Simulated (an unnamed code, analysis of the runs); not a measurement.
# From contact to tunnelling in a linear Bi-P chain, part 3 of 4

How fast does the current decay across a gap in a linear Bi-P chain?

unnamed code; DFT PBE, plane waves, PAW; relaxation of a chain's period (the session's first sound run).

So far, conductance of the junction (G₀): step 4 (transmission between the leads, stretch of the bond -0.2 Å) 2.93; step 5 (stretch of the bond 0.3 Å) 2.79.

**6. Conductance and thermopower from T(E)**

This step: Landauer integrals over the computed T(E), interpolated linearly between its energies (analysis of the runs above).

Conductance and thermopower are moments of T(E) over the thermal window; sliding the window along E stands for a gate that leaves T(E) rigid.

Numbers from this step:

```
conductance at 300 K, interpolated from T(E) : 2.792 G₀
thermopower at 300 K                         : -0.02891 μV/K
Lorenz number over L0                        : 0.9970
```

T(E) held rigid; rough near sharp steps of T(E). The conductance at 300 K by shift of the leads' level:

```csv
shift of the leads' level (eV),conductance at 300 K (G₀)
-1.50,2.08
-1.25,2.31
-1.00,2.36
-0.75,2.38
-0.50,0.944
-0.25,2.43
0.00,2.79
0.25,2.76
0.50,2.70
0.75,2.66
1.00,2.66
1.25,2.64
1.50,2.57
```

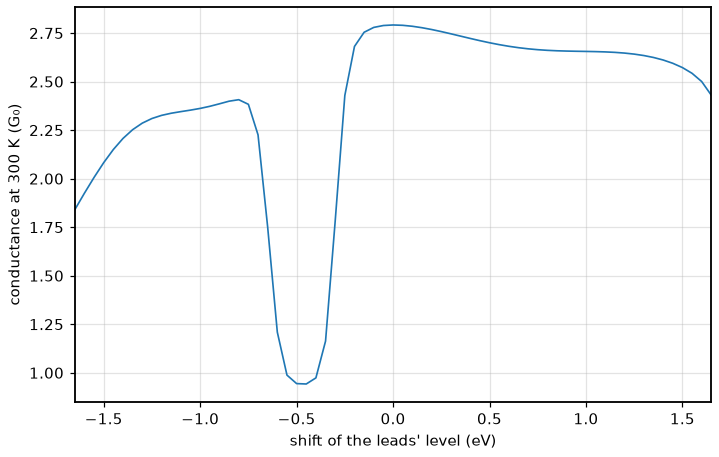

Conductance at 300 K, plotted against shift of the leads' level.

T(E) held rigid; rough near sharp steps of T(E). Thermopower at 300 K against shift of the leads' level:

```csv
shift of the leads' level (eV),thermopower at 300 K (μV/K)
-1.6,-6.34
-1.4,-3.39
-1.2,-0.856
-1.0,-0.608
-0.8,0.611
-0.6,45.5
-0.4,-15.7
-0.2,-8.53
0.0,-0.0289
0.2,0.527
0.4,0.628
0.6,0.429
0.8,0.154
1.0,0.0499
1.2,0.248
1.4,0.841
1.6,3.35
```

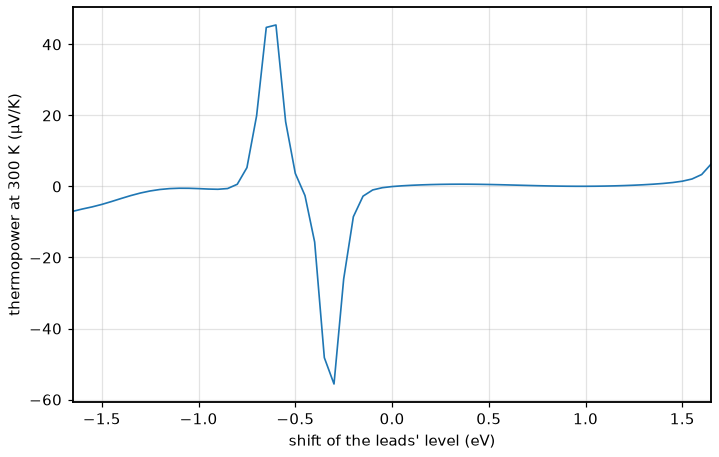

Thermopower at 300 K against shift of the leads' level.

The two levels move by half the bias each and T(E) is held rigid. The current from the zero-bias T(E) by bias:

```csv
bias (V),current from the zero-bias T(E) (μA)
0.000,0
0.100,21.6
0.200,43.2
0.300,64.7
0.400,86.0
0.500,107
0.600,126
0.700,142
0.800,156
0.900,171
1.000,185
1.100,199
1.200,214
1.300,230
1.400,248
1.500,267
1.600,287
1.700,306
1.800,326
1.900,345
2.000,365
```

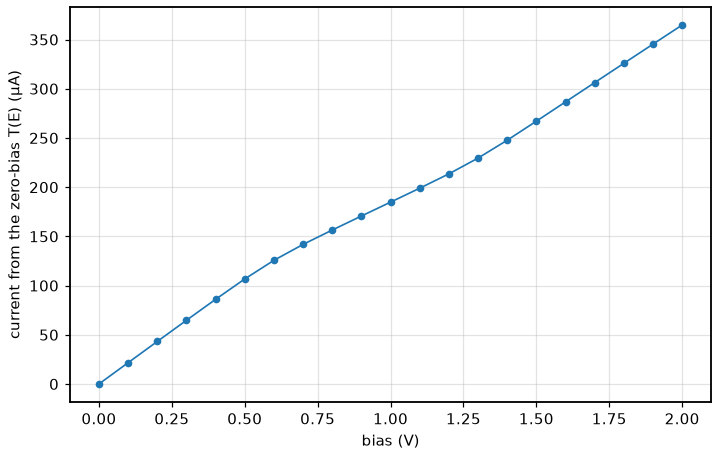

Current from the zero-bias T(E) against bias.

By hand, Mott's formula: S = −(π²k²T/3e) d ln T/dE, and π²k²T/3e = 7.33 μV/K × eV at 300 K. The computed T is 2.79 at -0.075 eV and 2.79 at +0.065 eV, so d ln T/dE ≈ 0.00284 per eV and S ≈ -0.0208 μV/K, against -0.0289 from the integrals.

The thermopower is -0.0289 μV/K. The Lorenz ratio is 1.00, where the Wiedemann-Franz law gives 1. Moving the level by up to 0.1 eV either way gives -0.98 to 0.33 μV/K.

**7. Transmission between the leads, stretch of the bond 0.7 Å**

This step: DFT PBE, plane waves, PAW; transmission of a junction in a chain (unnamed code).

The bond is now opened by 0.7 Å, the other bonds kept.

The cell differs from the one that the last finished run ended in (c 30.652 → 31.052 Å).

input.yaml

```yaml
crystal:
  lattice:
    - [7.5, 0.0, 0.0]
    - [0.0, 7.5, 0.0]
    - [0.0, 0.0, 31.0516694125]
  atoms:
    - { symbol: Bi, position: [0.5, 0.5, 0.0] }
    - { symbol: P, position: [0.5, 0.5, 0.081454744] }
    - { symbol: Bi, position: [0.5, 0.5, 0.162909488] }
    - { symbol: P, position: [0.5, 0.5, 0.244364232] }
    - { symbol: Bi, position: [0.5, 0.5, 0.325818976] }
    - { symbol: P, position: [0.5, 0.5, 0.40727372] }
    - { symbol: Bi, position: [0.5, 0.5, 0.511271536] }
    - { symbol: P, position: [0.5, 0.5, 0.59272628] }
    - { symbol: Bi, position: [0.5, 0.5, 0.674181024] }
    - { symbol: P, position: [0.5, 0.5, 0.755635768] }
    - { symbol: Bi, position: [0.5, 0.5, 0.837090512] }
    - { symbol: P, position: [0.5, 0.5, 0.918545256] }
kpoints:
  mp_grid: { grid: [1, 1, 4] }
scf:
  occupations: { method: fermi_dirac, width: 0.05 }
hamiltonian:
  xc: pbe
output:
  transmission:
    e_range: [-2, 2]
    de: 0.035
    kmesh: [1, 1]
    reduced_basis: true
    leads: [[10, 0]]
  dos: { projected: true, e_range: [-4, 3] }
  write_potential: true
  write_density: true
  volumetric_format: npy
```

The run is started by

```sh
$ dft run input.yaml --threads 4 --pin off --max-ram 8192MiB --backend cpu --events-out ev --progress --plain --runs-dir out
```

Numbers of over 12 decimals in the logs are rounded to 6 here.

The program printed:

```text
[...]
Crystal: 12 atoms, lattice volume = 1746.656 Å³
Basis set: ecut = 420 eV, 34183 PW (Γ)
Bands: 72, of which v1, the nominal top of the filled ones, is band 60 counted from 1 (59 counted from 0)
Symmetry: 8 space group operations
[...]
k-points: 3 of 4 (time reversal used)
[...]
basis      : 497 plane waves across, 39 finite elements along
  points     : 1, standing for a mesh of 1 x 1
[...]
filled         : 14.5 meV over the level at which it is neutral
    channels       : 3.000000e0 a spin
[...]
junction   : crystal 0 to crystal 0, 1.96 to 27.96 Å
    transmission   : 1.919417e0 a spin
[...]
conductance    : 2.6361e14 S/m² at 300 K (2.6358e14 on every other energy)
[...]
resistance     : 1.3735e-3 Ω µm² beyond half of each lead's own
[key lines of the parts left out:]
SCF converged after 10 iterations
Free energy (F): -78897.299571 eV
Fermi energy:    -2.315621 eV
```

The job ended after 26 s (4 threads of Intel Xeon 6975P-C (Granite Rapids), shared host; peak memory 1.9 GiB).

The conductance is 1.91 G₀, with 3 channels a spin open in the lead. The conductance is 0.69 times that of the last run that gave one. The lead's Hamiltonian steps by 72.4 meV, which the program calls too much for a lead.

**8. Transmission between the leads, stretch of the bond 1.2 Å**

The bond is now opened by 1.2 Å, the other bonds kept.

The cell differs from the one that the last finished run ended in (c 31.052 → 31.552 Å).

input.yaml, the sections that differ from step 7:

```yaml
crystal:
  lattice:
    - [7.5, 0.0, 0.0]
    - [0.0, 7.5, 0.0]
    - [0.0, 0.0, 31.5516694125]
  atoms:
    - { symbol: Bi, position: [0.5, 0.5, 0.0] }
    - { symbol: P, position: [0.5, 0.5, 0.080163929] }
    - { symbol: Bi, position: [0.5, 0.5, 0.160327858] }
    - { symbol: P, position: [0.5, 0.5, 0.240491787] }
    - { symbol: Bi, position: [0.5, 0.5, 0.320655716] }
    - { symbol: P, position: [0.5, 0.5, 0.400819645] }
    - { symbol: Bi, position: [0.5, 0.5, 0.519016426] }
    - { symbol: P, position: [0.5, 0.5, 0.599180355] }
    - { symbol: Bi, position: [0.5, 0.5, 0.679344284] }
    - { symbol: P, position: [0.5, 0.5, 0.759508213] }
    - { symbol: Bi, position: [0.5, 0.5, 0.839672142] }
    - { symbol: P, position: [0.5, 0.5, 0.919836071] }
# kpoints, scf, hamiltonian, output: as in step 7
```

The program printed:

```text
[...]
Crystal: 12 atoms, lattice volume = 1774.781 Å³
Basis set: ecut = 420 eV, 34665 PW (Γ)
Bands: 72, of which v1, the nominal top of the filled ones, is band 60 counted from 1 (59 counted from 0)
Symmetry: 8 space group operations
[...]
k-points: 3 of 4 (time reversal used)
[...]
basis      : 497 plane waves across, 40 finite elements along
  points     : 1, standing for a mesh of 1 x 1
[...]
filled         : 2.4 meV over the level at which it is neutral
    channels       : 3.000000e0 a spin
[...]
junction   : crystal 0 to crystal 0, 1.96 to 28.46 Å
    transmission   : 8.117969e-1 a spin
[...]
conductance    : 1.1137e14 S/m² at 300 K (1.1136e14 on every other energy)
[...]
resistance     : 6.5588e-3 Ω µm² beyond half of each lead's own
[key lines of the parts left out:]
SCF converged after 12 iterations
Free energy (F): -78897.017303 eV
Fermi energy:    -2.364507 eV
```

Wall time 33 s (4 threads); peak memory 1.9 GiB.

Table of transmission, one spin by energy, zero at the Fermi level:

```csv
energy (eV),"transmission, one spin"
-2.0000,0.252
-1.7550,0.288
-1.5100,0.331
-1.2650,0.393
-0.9850,0.430
-0.7400,0.451
-0.7050,0.451
-0.4950,0.345
-0.2500,0.519
-0.0050,0.812
0.0650,0.825
0.2400,0.798
0.4850,0.731
0.7650,0.702
1.0100,0.712
1.2550,0.715
1.5000,0.658
1.7450,0.436
```

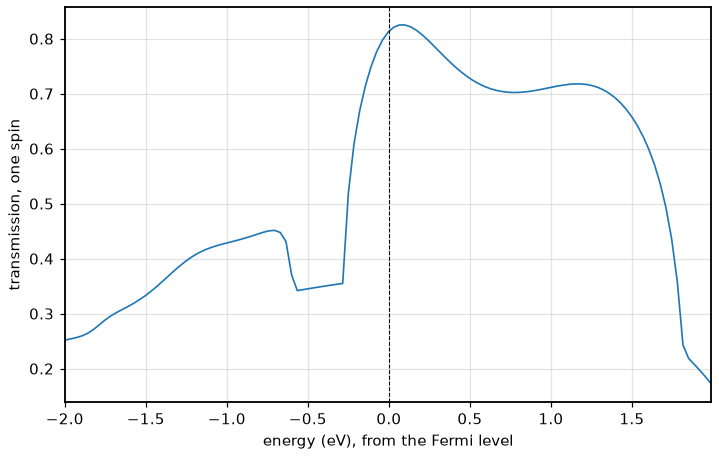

Transmission, one spin, plotted against energy.

The conductance is 0.809 G₀, with 3 channels a spin open in the lead. The conductance is 0.42 times that of the last run that gave one. The lead's Hamiltonian steps by 91.1 meV, which the program calls too much for a lead. The largest term of the program's error estimate is 8 %.

**9. The open system, stretch of the bond 1.8 Å**

The bond is now opened by 1.8 Å, the other bonds kept.

The cell differs from the one that the last finished run ended in (c 31.552 → 32.152 Å).

input.yaml

```yaml
crystal:
  lattice:
    - [7.5, 0.0, 0.0]
    - [0.0, 7.5, 0.0]
    - [0.0, 0.0, 32.1516694125]
  atoms:
    - { symbol: Bi, position: [0.5, 0.5, 0.0] }
    - { symbol: P, position: [0.5, 0.5, 0.078667946] }
    - { symbol: Bi, position: [0.5, 0.5, 0.157335891] }
    - { symbol: P, position: [0.5, 0.5, 0.236003837] }
    - { symbol: Bi, position: [0.5, 0.5, 0.314671783] }
    - { symbol: P, position: [0.5, 0.5, 0.393339729] }
    - { symbol: Bi, position: [0.5, 0.5, 0.527992326] }
    - { symbol: P, position: [0.5, 0.5, 0.606660271] }
    - { symbol: Bi, position: [0.5, 0.5, 0.685328217] }
    - { symbol: P, position: [0.5, 0.5, 0.763996163] }
    - { symbol: Bi, position: [0.5, 0.5, 0.842664109] }
    - { symbol: P, position: [0.5, 0.5, 0.921332054] }
kpoints:
  mp_grid: { grid: [1, 1, 4] }
scf:
  occupations: { method: fermi_dirac, width: 0.05 }
hamiltonian:
  xc: pbe
output:
  transmission:
    e_range: [-2, 2]
    de: 0.035
    kmesh: [1, 1]
    reduced_basis: true
    leads: [[10, 0]]
  dos: { projected: true, e_range: [-4, 3] }
  write_potential: true
  write_density: true
  volumetric_format: npy
  elf: true
```

The program printed:

```text
[...]
Crystal: 12 atoms, lattice volume = 1808.531 Å³
Basis set: ecut = 420 eV, 35451 PW (Γ)
Bands: 72, of which v1, the nominal top of the filled ones, is band 60 counted from 1 (59 counted from 0)
Symmetry: 8 space group operations
[...]
k-points: 3 of 4 (time reversal used)
[...]
filled         : 10.2 meV under the level at which it is neutral
    channels       : 3.000000e0 a spin
[...]
junction   : crystal 0 to crystal 0, 3.10 to 30.19 Å
    transmission   : 2.244611e-1 a spin
[...]
conductance    : 3.0823e13 S/m² at 300 K (3.0823e13 on every other energy)
[...]
resistance     : 3.0023e-2 Ω µm² beyond half of each lead's own
[key lines of the parts left out:]
SCF converged after 12 iterations
Free energy (F): -78896.853721 eV
Fermi energy:    -2.407098 eV
```

Run time: 31 s. Hardware: 4 threads; peak memory 2 GiB; 1.9 min of CPU time.

Table of transmission, one spin by energy, zero at the Fermi level:

```csv
energy (eV),"transmission, one spin"
-2.000,0.0602
-1.790,0.0677
-1.615,0.0766
-1.405,0.0878
-1.195,0.102
-0.985,0.111
-0.810,0.118
-0.635,0.125
-0.600,0.123
-0.390,0.113
-0.215,0.168
-0.005,0.224
0.205,0.230
0.415,0.221
0.590,0.220
0.800,0.226
1.010,0.236
1.185,0.241
1.255,0.242
1.395,0.238
1.605,0.211
1.815,0.0926
```

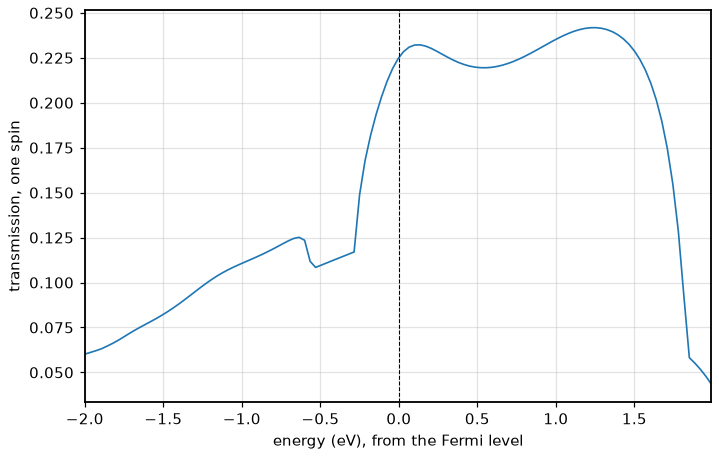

Transmission, one spin, plotted against energy.

The conductance is 0.224 G₀, with 3 channels a spin open in the lead. The conductance is 0.28 times that of the last run that gave one. The lead's Hamiltonian steps by 99.7 meV, which the program calls too much for a lead. The largest term of the program's error estimate is 12 %.

**10. Conductance and thermopower from T(E)**

This step: Landauer integrals over the computed T(E), interpolated linearly between its energies (analysis of the runs above).

This step gave:

```
conductance at 300 K, interpolated from T(E) : 0.2236 G₀
thermopower at 300 K                         : -4.292 μV/K
Lorenz number over L0                        : 0.9802
```

T(E) held rigid; rough near sharp steps of T(E). Conductance at 300 K against shift of the leads' level:

```csv
shift of the leads' level (eV),conductance at 300 K (G₀)
-1.50,0.0824
-1.25,0.0980
-1.00,0.111
-0.75,0.121
-0.50,0.111
-0.25,0.146
0.00,0.224
0.25,0.228
0.50,0.220
0.75,0.224
1.00,0.235
1.25,0.241
1.50,0.228
```

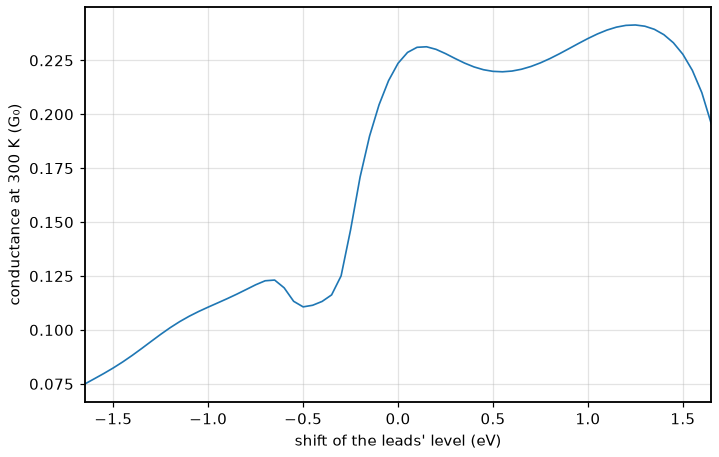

Conductance at 300 K against shift of the leads' level.

T(E) held rigid; rough near sharp steps of T(E). The thermopower at 300 K by shift of the leads' level:

```csv
shift of the leads' level (eV),thermopower at 300 K (μV/K)
-1.50,-4.79
-1.25,-4.74
-1.00,-2.63
-0.75,-2.43
-0.50,0.958
-0.25,-23.6
0.00,-4.29
0.25,1.36
0.50,0.318
0.75,-1.20
1.00,-1.38
1.25,0.118
1.50,4.12
```

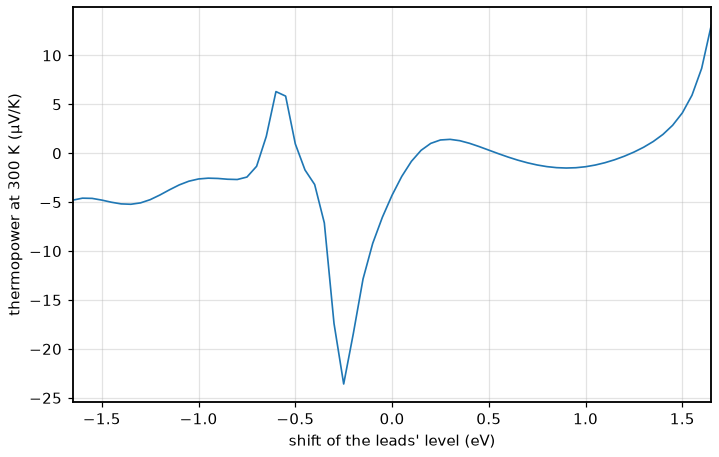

Thermopower at 300 K against shift of the leads' level.

The two levels move by half the bias each and T(E) is held rigid. The current from the zero-bias T(E) by bias:

```csv
bias (V),current from the zero-bias T(E) (μA)
0.000,0
0.100,1.73
0.200,3.43
0.300,5.10
0.400,6.69
0.500,8.19
0.600,9.60
0.700,10.9
0.800,12.2
0.900,13.5
1.000,14.8
1.100,16.1
1.200,17.4
1.300,18.7
1.400,20.1
1.500,21.4
1.600,22.7
1.700,24.1
1.800,25.4
1.900,26.7
2.000,28.1
```

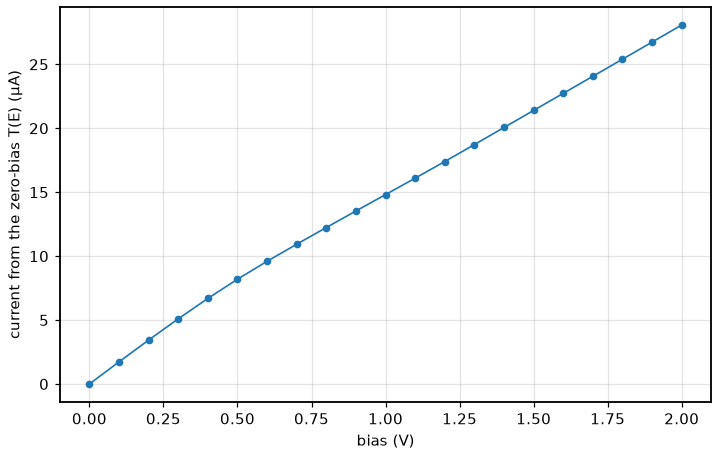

Current from the zero-bias T(E) against bias.

The thermopower is -4.29 μV/K. The Lorenz ratio is 0.98, where the Wiedemann-Franz law gives 1. Moving the level by up to 0.1 eV either way gives -9.2 to -0.83 μV/K.

**11. Transmission, stretch of the bond 2.5 Å**

This step: DFT PBE, plane waves, PAW; transmission of a junction in a chain (unnamed code).

The bond is now opened by 2.5 Å, the other bonds kept.

The cell differs from the one that the last finished run ended in (c 32.152 → 32.852 Å).

input.yaml

```yaml
crystal:
  lattice:
    - [7.5, 0.0, 0.0]
    - [0.0, 7.5, 0.0]
    - [0.0, 0.0, 32.8516694125]
  atoms:
    - { symbol: Bi, position: [0.5, 0.5, 0.0] }
    - { symbol: P, position: [0.5, 0.5, 0.076991697] }
    - { symbol: Bi, position: [0.5, 0.5, 0.153983394] }
    - { symbol: P, position: [0.5, 0.5, 0.230975092] }
    - { symbol: Bi, position: [0.5, 0.5, 0.307966789] }
    - { symbol: P, position: [0.5, 0.5, 0.384958486] }
    - { symbol: Bi, position: [0.5, 0.5, 0.538049817] }
    - { symbol: P, position: [0.5, 0.5, 0.615041514] }
    - { symbol: Bi, position: [0.5, 0.5, 0.692033211] }
    - { symbol: P, position: [0.5, 0.5, 0.769024908] }
    - { symbol: Bi, position: [0.5, 0.5, 0.846016606] }
    - { symbol: P, position: [0.5, 0.5, 0.923008303] }
kpoints:
  mp_grid: { grid: [1, 1, 4] }
scf:
  occupations: { method: fermi_dirac, width: 0.05 }
hamiltonian:
  xc: pbe
output:
  transmission:
    e_range: [-2, 2]
    de: 0.035
    kmesh: [1, 1]
    reduced_basis: true
    leads: [[10, 0]]
  dos: { projected: true, e_range: [-4, 3] }
  write_potential: true
  write_density: true
  volumetric_format: npy
```

The program printed:

```text
[...]
Crystal: 12 atoms, lattice volume = 1847.906 Å³
Basis set: ecut = 420 eV, 36181 PW (Γ)
Bands: 72, of which v1, the nominal top of the filled ones, is band 60 counted from 1 (59 counted from 0)
Symmetry: 8 space group operations
[...]
k-points: 3 of 4 (time reversal used)
[...]
basis      : 497 plane waves across, 42 finite elements along
  points     : 1, standing for a mesh of 1 x 1
[...]
filled         : 4.3 meV over the level at which it is neutral
    channels       : 3.000000e0 a spin
[...]
junction   : crystal 0 to crystal 0, 1.96 to 29.76 Å
    transmission   : 4.547799e-2 a spin
[...]
conductance    : 6.2584e12 S/m² at 300 K (6.2593e12 on every other energy)
[...]
resistance     : 1.5737e-1 Ω µm² beyond half of each lead's own
[key lines of the parts left out:]
SCF converged after 13 iterations
Free energy (F): -78896.780649 eV
Fermi energy:    -2.449292 eV
```

Elapsed: 30 s, on 4 threads; peak memory 2 GiB.

The conductance is 0.0454 G₀, with 3 channels a spin open in the lead. The conductance is 0.20 times that of the last run that gave one. The lead's Hamiltonian steps by 104.1 meV, which the program calls too much for a lead. The largest term of the program's error estimate is 14 %.

(Continued in part 4 of 4.)

[Logs are printed without paths, hosts, clocks, repeated set-up lines and the standing remarks that a program may print on its own settings, such as how far it seeks lower states.]

[Hosts, paths, dates, database ids (printed as entryN), source tags and the programs' standing remarks are cut or masked in the printed files.]
